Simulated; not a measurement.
CH4BrCl2In

```xyz
9

In   -0.0267    0.5213   -0.2391
Cl    0.0533   -0.0448    2.3789
C     1.8784    0.0422   -1.0190
H     1.9962   -1.0593   -0.9952
H     1.9385    0.4088   -2.0625
H     2.6492    0.5312   -0.3927
Cl   -2.1249   -0.2771   -0.8609
Br   -0.3695    2.8297    0.8879
H    -0.1632    1.3343    2.1627
```

Core potentials replace the inner electrons of In.

These are results of RKS LDA/def2-SVP, not measurements.

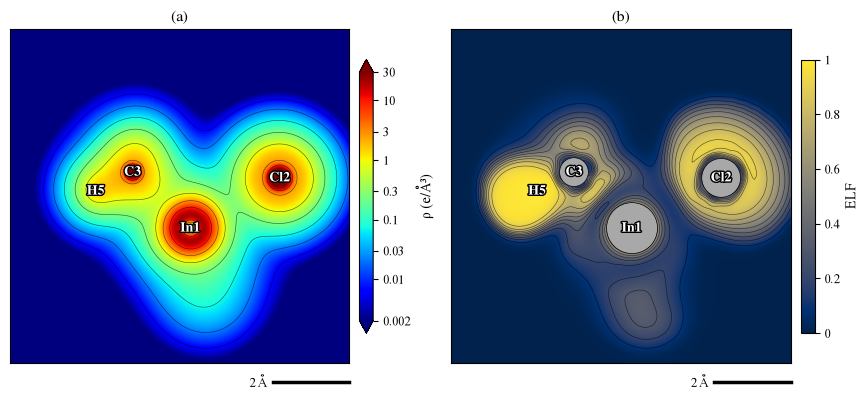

Figure 1. (a) electron density; (b) electron localisation function on the plane of atoms Cl2, In1 and C3. Grey discs cover the atomic cores in the ELF map.

### What does the map show?

The section cuts through In, Cl, C and H sites.
C–In (2.11 Å): ρ at the midpoint is about 0.69 e/Å³; the ELF peaks at about 0.85 in the valence shell of C, 0.7 Å from its nucleus, and drops to about 0.20 between the two atoms.
C–H (1.11 Å): the density is about 1.9 e/Å³ at the midpoint; the ELF climbs to about 1 towards the hydrogen, as it does in any bond to H; an ordinary covalent bond to hydrogen.
In–Cl (2.68 Å): ρ is about 0.28 e/Å³ halfway; the ELF peaks at about 0.85 in the valence shell of Cl, 0.9 Å from its nucleus, and drops to about 0.15 between the two atoms.
The ELF also peaks beside Cl2, away from the bonds: lone-pair regions.

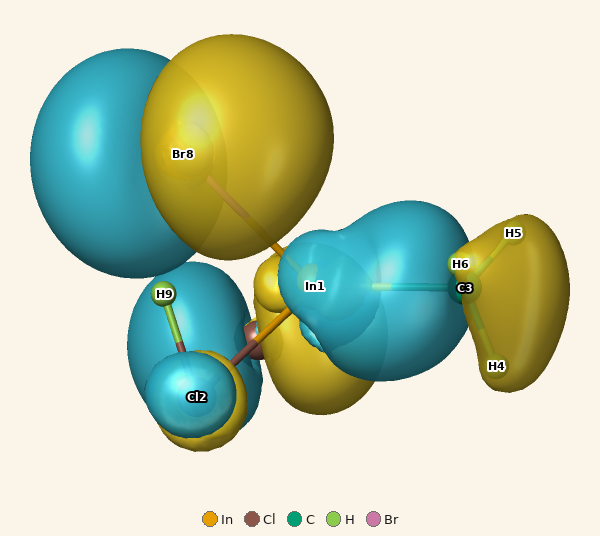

Figure 2. The HOMO−1 at ±0.06 Å⁻³ᐟ² (yellow and cyan are the two phases), seen from one side.

### Where does this orbital lie, and at what energy?

It lies mainly on Br8 (about 60 %), Cl7 (about 20 %), C3 (about 10 %) and In1 (about 10 %). Its energy is −7.17 eV.

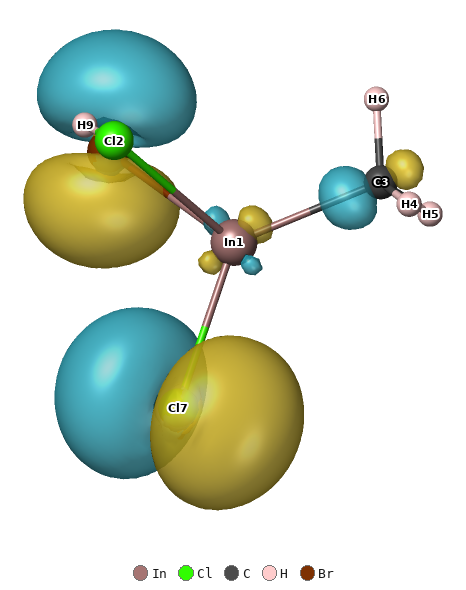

Figure 3. The HOMO at ±0.1 Å⁻³ᐟ² (yellow and cyan are the two phases), seen across its widest extent.

### Describe this orbital and give its energy.

It lies mainly on Cl7 (about 60 %) and Br8 (about 30 %). Its energy is −7.11 eV.

The LDA/def2-SVP relaxation behind this (9 atoms in its input) took 11 s (wall time) on 4 threads of Arm Neoverse V2, with a peak memory of 0.2 GiB. Launch command: `dft run input.yaml --threads 4 --pin off --max-ram 5120MiB --backend cpu --events-out ev --progress --plain --runs-dir out`. The host was shared, and the program was a development build.
